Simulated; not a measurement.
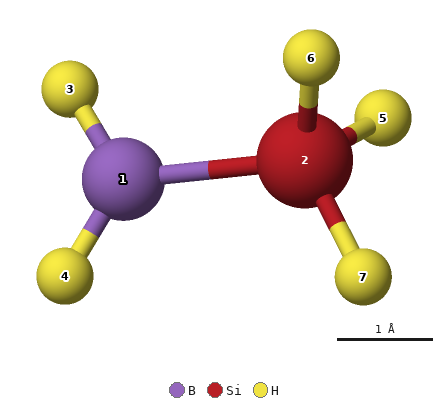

Fig. 1: The structure as given in the input (ball-and-stick view, seen at a tilt; atoms are numbered from 1 in the order of the input). Bond lengths as drawn: B–H 1.19 to 1.20 Å, B–Si 2.01 Å and H–Si 1.49 Å.

Run report: BSiH5, geometry relaxation

- system: BSiH5, SMILES B[SiH3]
- method: HF/6-31G*, RHF

The geometry comes from this level: PBE0-D4/def2-TZVP. Figures and captions count atoms from 1; the log counts them from 0 in places.

**The program's output**
```
The last accepted step is kept in runs//last_step.txt (removed where the run ends without a failure and the disk answers)
Functional definition: HF
  name "HF"
  exchange = exact_x
  correlation = 0
507 factors; integrals over basis functions are off by at most 7.2e-4 eV
mean field evaluation 1: about -8610.4958 eV, gradient 1.3e1 eV
mean field evaluation 2: about -8610.5017 eV, gradient 1.3e1 eV
mean field evaluation 4: about -8611.3810 eV, gradient 4.7e-1 eV
mean field evaluation 8: about -8611.3829 eV, gradient 1.6e-4 eV
mean field -8611.38292979 eV, -316.4624856648 hartree, gradient 1.1e-5 eV, S^2 0.000000; 0 other end points of the search recorded, 0 dependent functions left out
the calculation of the forces begins
reference -8611.38292979 eV, -316.4624856648 hartree; 12, 12 occupied and 32, 32 virtual orbitals, 507 factors
relax step   1: F+E_penalty+E_count = -8611.38292979 eV  Δ(F+E_penalty+E_count) = +0.000e0 eV  max|allowed force component| = 6.120e-1 eV/Å  Δτ_max = 0.0000 Å  (23 SCF iters, accepted)
these checks for a lower state are left out or cut short: starts, cluster_reference, orbital_swaps, neighbouring_geometries, increment
507 factors; integrals over basis functions are off by at most 7.2e-4 eV
mean field -8611.39362102 eV, -316.4628785601 hartree, gradient 5.8e-5 eV, S^2 0.000000; 0 other end points of the search recorded, 0 dependent functions left out
the calculation of the forces begins
reference -8611.39362102 eV, -316.4628785601 hartree; 12, 12 occupied and 32, 32 virtual orbitals, 507 factors
relax step   2: F+E_penalty+E_count = -8611.39362102 eV  Δ(F+E_penalty+E_count) = -1.069e-2 eV  max|allowed force component| = 1.748e-1 eV/Å  Δτ_max = 0.0227 Å  (21 SCF iters, accepted)
these checks for a lower state are left out or cut short: starts, cluster_reference, orbital_swaps, neighbouring_geometries, increment
507 factors; integrals over basis functions are off by at most 7.1e-4 eV
mean field evaluation 16: about -8611.3843 eV, gradient 4.0e-1 eV
mean field -8611.39471783 eV, -316.4629188673 hartree, gradient 5.8e-5 eV, S^2 0.000000; 0 other end points of the search recorded, 0 dependent functions left out
the calculation of the forces begins
reference -8611.39471783 eV, -316.4629188673 hartree; 12, 12 occupied and 32, 32 virtual orbitals, 507 factors
relax step   3: F+E_penalty+E_count = -8611.39471783 eV  Δ(F+E_penalty+E_count) = -1.097e-3 eV  max|allowed force component| = 3.314e-2 eV/Å  Δτ_max = 0.0111 Å  (21 SCF iters, accepted)
these checks for a lower state are left out or cut short: starts, cluster_reference, orbital_swaps, neighbouring_geometries, increment
507 factors; integrals over basis functions are off by at most 7.2e-4 eV
mean field -8611.39483630 eV, -316.4629232210 hartree, gradient 5.8e-5 eV, S^2 0.000000; 0 other end points of the search recorded, 0 dependent functions left out
the calculation of the forces begins
reference -8611.39483630 eV, -316.4629232210 hartree; 12, 12 occupied and 32, 32 virtual orbitals, 507 factors
relax step   4: F+E_penalty+E_count = -8611.39483630 eV  Δ(F+E_penalty+E_count) = -1.185e-4 eV  max|allowed force component| = 8.847e-3 eV/Å  Δτ_max = 0.0120 Å  (21 SCF iters, accepted)
these checks for a lower state are left out or cut short: starts, cluster_reference, orbital_swaps, neighbouring_geometries, increment
507 factors; integrals over basis functions are off by at most 7.2e-4 eV
mean field -8611.39486086 eV, -316.4629241237 hartree, gradient 2.5e-5 eV, S^2 0.000000; 0 other end points of the search recorded, 0 dependent functions left out
the calculation of the forces begins
reference -8611.39486086 eV, -316.4629241237 hartree; 12, 12 occupied and 32, 32 virtual orbitals, 507 factors
relax step   5: F+E_penalty+E_count = -8611.39486086 eV  Δ(F+E_penalty+E_count) = -2.456e-5 eV  max|allowed force component| = 2.597e-3 eV/Å  Δτ_max = 0.0037 Å  (16 SCF iters, accepted)
these checks for a lower state are left out or cut short: starts, cluster_reference, orbital_swaps, neighbouring_geometries, increment
507 factors; integrals over basis functions are off by at most 7.2e-4 eV
mean field evaluation 32: about -8611.3949 eV, gradient 1.2e-5 eV
mean field -8611.39486203 eV, -316.4629241664 hartree, gradient 1.3e-5 eV, S^2 0.000000; 0 other end points of the search recorded, 0 dependent functions left out
the calculation of the forces begins
reference -8611.39486203 eV, -316.4629241664 hartree; 12, 12 occupied and 32, 32 virtual orbitals, 507 factors
relax step   6: F+E_penalty+E_count = -8611.39486203 eV  Δ(F+E_penalty+E_count) = -1.162e-6 eV  max|allowed force component| = 5.725e-4 eV/Å  Δτ_max = 0.0003 Å  (14 SCF iters, accepted)
```

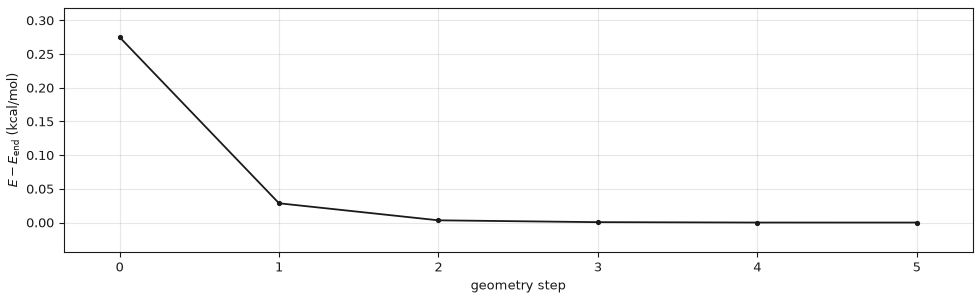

Fig. 2: Progress of the relaxation, step by step (the first geometry is step 0 here and step 1 in the log).

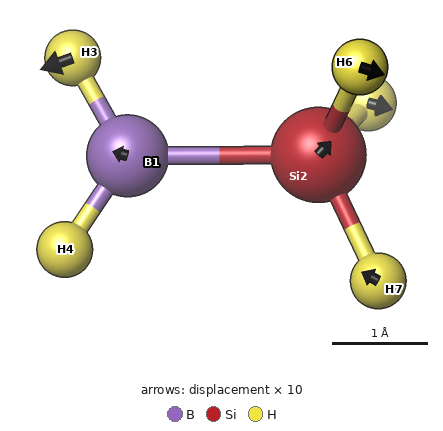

Fig. 3: The starting structure with the displacements as black arrows, magnified 10 times (ball-and-stick view, seen at a tilt). The two geometries are laid on each other by the best rigid fit. The energy falls by 0.28 kcal/mol in 5 geometry steps. The largest force component goes from 0.61 to 0.00057 eV/Å. The atom that moves furthest after the best rigid fit is H3 (0.037 Å). By element the largest moves are H 0.037 Å, Si 0.021 Å, B 0.017 Å. Distances before and after: B1–Si2 2.010 → 2.040 Å, Si2–H5 1.492 → 1.482 Å, B1–H3 1.196 → 1.191 Å, B1–H4 1.195 → 1.190 Å. (Atoms are counted from 1 in the order of the input.)

```
507 factors; integrals over basis functions are off by at most 7.2e-4 eV
mean field -8611.39486203 eV, -316.4629241664 hartree, gradient 1.3e-5 eV, S^2 0.000000; 1 other end points of the search recorded, 0 dependent functions left out
the calculation of the forces begins
reference -8611.39486203 eV, -316.4629241664 hartree; 12, 12 occupied and 32, 32 virtual orbitals, 507 factors
Total energy: -8611.39486203 eV, -316.4629241664 hartree
Atom 0 at    -0.048878    -1.204790     0.207026 Å, force     0.000059     0.000000     0.000573 eV/Å
Atom 1 at     0.075060     0.800024    -0.151224 Å, force     0.000094    -0.000024    -0.000192 eV/Å
Atom 2 at    -1.115728    -1.725675     0.296343 Å, force     0.000242     0.000037    -0.000197 eV/Å
Atom 3 at     0.907741    -1.900185     0.335129 Å, force    -0.000308     0.000096    -0.000209 eV/Å
Atom 4 at    -0.606475     1.119673    -1.427275 Å, force     0.000068     0.000064     0.000259 eV/Å
Atom 5 at    -0.613980     1.541384     0.930717 Å, force     0.000065    -0.000149    -0.000238 eV/Å
Atom 6 at     1.463459     1.301669    -0.236516 Å, force    -0.000221    -0.000024     0.000004 eV/Å
Dipole moment:     0.001251    -0.102478     0.018307 e Å
```

**Trajectory as extended XYZ (Å, eV, eV/Å), 6 frames, from step=1 to step=6**
```
7
Properties=species:S:1:pos:R:3:forces:R:3 step=1 energy=-8611.38293
B    -0.0432   -1.1890    0.2043    0.0004  -0.5255   0.0936
Si    0.0891    0.7853   -0.1485   -0.1020   0.6120  -0.1115
H    -1.1260   -1.6906    0.2901    0.1470   0.0303  -0.0048
H     0.9064   -1.9025    0.3354   -0.1324   0.0580  -0.0107
H    -0.6160    1.0934   -1.4272    0.1262  -0.0209   0.1567
H    -0.6236    1.5167    0.9396    0.1263  -0.0727  -0.1375
H     1.4745    1.3188   -0.2395   -0.1655  -0.0813   0.0141
7
Properties=species:S:1:pos:R:3:forces:R:3 step=2 energy=-8611.39362
B    -0.0415   -1.2015    0.2064   -0.0587  -0.1552   0.0285
Si    0.0769    0.7958   -0.1504    0.0277   0.1748  -0.0318
H    -1.1159   -1.7106    0.2937    0.0278   0.0036  -0.0008
H     0.9033   -1.9143    0.3375   -0.0050   0.0530  -0.0098
H    -0.6072    1.1131   -1.4287    0.0111  -0.0197   0.0474
H    -0.6148    1.5358    0.9342    0.0112  -0.0349  -0.0373
H     1.4604    1.3138   -0.2386   -0.0142  -0.0217   0.0038
7
Properties=species:S:1:pos:R:3:forces:R:3 step=3 energy=-8611.39472
B    -0.0478   -1.2044    0.2072    0.0005   0.0068  -0.0036
Si    0.0785    0.8010   -0.1514   -0.0200  -0.0331   0.0068
H    -1.1168   -1.7215    0.2956    0.0015   0.0075  -0.0006
H     0.9046   -1.9048    0.3357    0.0131  -0.0012   0.0011
H    -0.6067    1.1151   -1.4261   -0.0009   0.0113  -0.0116
H    -0.6143    1.5367    0.9311   -0.0010   0.0151   0.0068
H     1.4638    1.3099   -0.2379    0.0067  -0.0063   0.0011
7
Properties=species:S:1:pos:R:3:forces:R:3 step=4 energy=-8611.39484
B    -0.0488   -1.2042    0.2069   -0.0088  -0.0085   0.0019
Si    0.0743    0.8004   -0.1512    0.0029  -0.0023   0.0003
H    -1.1149   -1.7268    0.2964    0.0010   0.0023  -0.0005
H     0.9084   -1.8989    0.3349    0.0017   0.0018  -0.0004
H    -0.6073    1.1209   -1.4271    0.0040  -0.0008  -0.0006
H    -0.6148    1.5426    0.9301    0.0040  -0.0009   0.0008
H     1.4643    1.2980   -0.2359   -0.0048   0.0084  -0.0015
7
Properties=species:S:1:pos:R:3:forces:R:3 step=5 energy=-8611.39486
B    -0.0489   -1.2050    0.2071    0.0009   0.0019  -0.0004
Si    0.0751    0.8001   -0.1512   -0.0001  -0.0008   0.0001
H    -1.1158   -1.7258    0.2963    0.0014   0.0002   0.0000
H     0.9079   -1.9004    0.3351   -0.0025   0.0015  -0.0002
H    -0.6066    1.1199   -1.4273    0.0014  -0.0008   0.0017
H    -0.6141    1.5416    0.9307    0.0014  -0.0014  -0.0013
H     1.4636    1.3017   -0.2365   -0.0026  -0.0006   0.0001
7
Properties=species:S:1:pos:R:3:forces:R:3 step=6 energy=-8611.39486
B    -0.0489   -1.2048    0.2070    0.0001   0.0000   0.0006
Si    0.0751    0.8000   -0.1512    0.0001   0.0000  -0.0002
H    -1.1157   -1.7257    0.2963    0.0002   0.0000  -0.0002
H     0.9077   -1.9002    0.3351   -0.0003   0.0001  -0.0002
H    -0.6065    1.1197   -1.4273    0.0001   0.0001   0.0003
H    -0.6140    1.5414    0.9307    0.0001  -0.0001  -0.0002
H     1.4635    1.3017   -0.2365   -0.0002   0.0000   0.0000
```

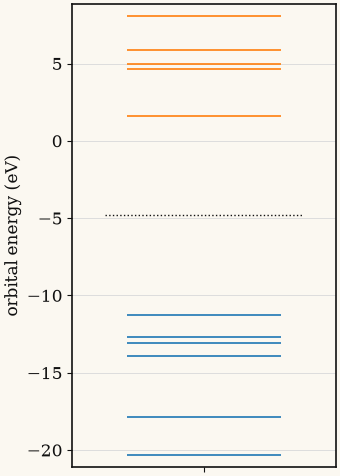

Fig. 4: Orbital energies near the frontier; the dotted line parts filled from empty levels, and levels within 0.02 eV of each other stand side by side. Highest filled −11.28 eV, lowest empty 1.63 eV, 12.91 eV apart.

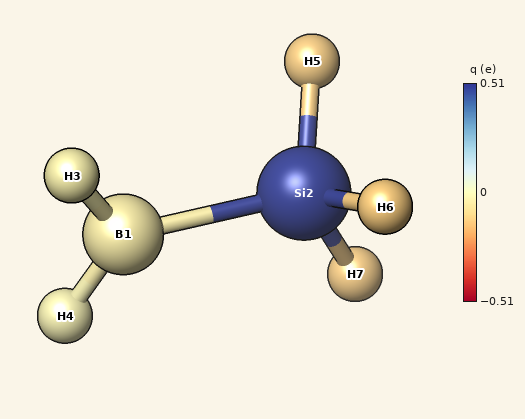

Fig. 5: Mulliken charges, as the colour of each atom (ball-and-stick view, seen at a tilt; atoms are numbered from 1 in the order of the input; Mulliken charges depend strongly on the basis). By element: B −0.04, Si +0.49 and H −0.14 to −0.02 e.

This output came from the following input.

**The input**
```yaml
crystal:
  periodic: [false, false, false]
  atoms:
    - {symbol: B, position_ang: [-0.043200, -1.189000, 0.204300]}
    - {symbol: Si, position_ang: [0.089100, 0.785300, -0.148500]}
    - {symbol: H, position_ang: [-1.126000, -1.690600, 0.290100]}
    - {symbol: H, position_ang: [0.906400, -1.902500, 0.335400]}
    - {symbol: H, position_ang: [-0.616000, 1.093400, -1.427200]}
    - {symbol: H, position_ang: [-0.623600, 1.516700, 0.939600]}
    - {symbol: H, position_ang: [1.474500, 1.318800, -0.239500]}
basis:
  gaussian:
    orbitals: "6-31G*"
hamiltonian:
  xc: hf
relax:
  f_tol: 0.002
output: {orbitals: {seedname: orbitals}}
```

Command:
```bash
dft run input.yaml --threads 1 --pin off --max-ram 3480MiB --events-out events.jsonl --progress --plain --runs-dir runs
```

**Key numbers**

| quantity | value |
| --- | --- |
| outcome | converged |
| total energy | −316.462924 hartree |
| basis functions | 44 |
| largest force | 0.001 eV/Å |
| SCF solution under orbital rotations | stable |
| HOMO | −11.28 eV |
| LUMO | 1.63 eV |
| dipole moment | 0.50 D |
| hardware | 1 thread of Arm Neoverse V2, 24 GiB of memory available, shared host |
| wall time | 2.7 s |
| peak memory | 0.091 GiB |
